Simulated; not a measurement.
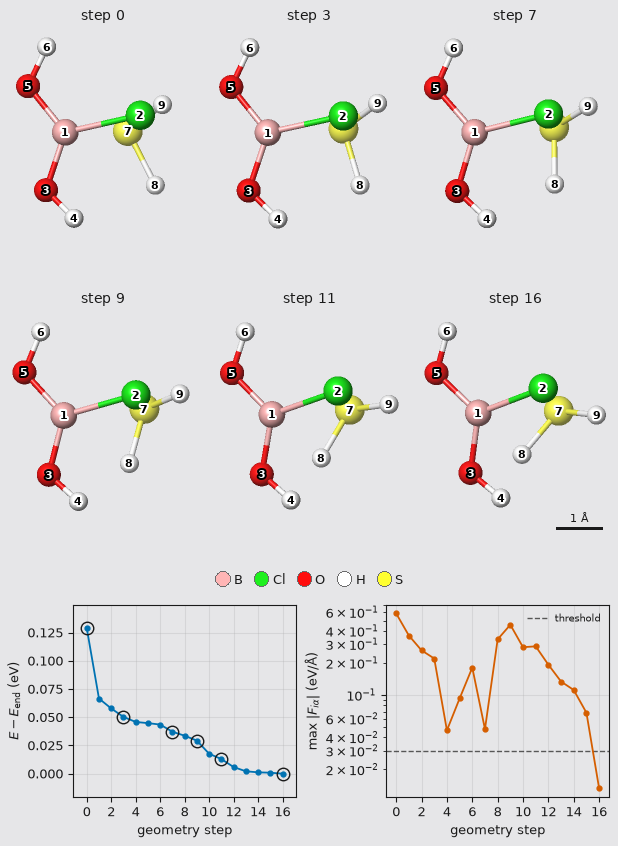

Frames of a relaxation of BH4SO2Cl, marked on the history of the run. The picture is a ball-and-stick view, seen from a free direction.

The run was meant to prepare an end point of a later path (reaction) calculation, from a guessed geometry; whether the relaxed structure still is that end point isn't judged here.

These are results of RKS r2SCAN-D4/def2-SVP, not measurements.

Input
```yaml
crystal:
  periodic: [false, false, false]
  atoms:
    - { symbol: B, position_ang: [-0.028368, -0.389964, -0.112764] }
    - { symbol: Cl, position_ang: [-0.052823, -0.986764, 1.635683] }
    - { symbol: O, position_ang: [1.148106, -0.294747, -0.761192] }
    - { symbol: H, position_ang: [1.894988, -0.604681, -0.233881] }
    - { symbol: O, position_ang: [-1.193075, -0.204614, -0.763524] }
    - { symbol: H, position_ang: [-1.966691, -0.321334, -0.200448] }
    - { symbol: S, position_ang: [-0.044228, 2.497182, 1.013847] }
    - { symbol: H, position_ang: [1.247421, 2.436707, 1.411126] }
    - { symbol: H, position_ang: [-0.405528, 1.546413, 1.947952] }
basis:
  gaussian: { orbitals: def2-SVP }
hamiltonian:
  xc: r2scan
  dispersion: d4
relax:
  f_tol: 0.03
  max_steps: 50
output:
  orbitals: {}
```

Launched with:
```bash
dft run input.yaml --threads 4 --pin off --max-ram 5120MiB --backend cpu --events-out ev --progress --plain --runs-dir out
```

**Describe the path.**

H8 moves most after the best rigid fit: 1.06 Å. Largest moves by element: H 1.06 Å, S 0.44 Å, Cl 0.40 Å, O 0.31 Å, B 0.08 Å. Near-neighbour distances that change, for instance: B1–Cl2 1.848 → 1.803 Å, S7–H9 1.381 → 1.350 Å, B1–O3 1.347 → 1.355 Å. Over 16 geometry steps the energy falls by 0.129 eV. The largest force component goes from 0.58 to 0.013 eV/Å. From step 0 to 3: S and H atoms move most (0.31 Å), energy −0.079 eV. From step 3 to 7: H8 moves most (0.27 Å), energy −0.013 eV. From step 7 to 9: H8 moves most (0.31 Å), energy −0.008 eV. From step 9 to 11: H8 moves most (0.34 Å), energy −0.016 eV. From step 11 to 16: H9 moves most (0.23 Å), energy −0.013 eV.

Limits of the set-up: the start holds two separate molecules, 2.6 Å apart at their closest, whose relative position is a soft coordinate.

The r2SCAN-D4/def2-SVP relaxation behind this (9 atoms in its input) took 25 s of wall time on 4 threads of Arm Neoverse V2, with a peak memory of 0.17 GiB. The host was shared, and the program was a development build.
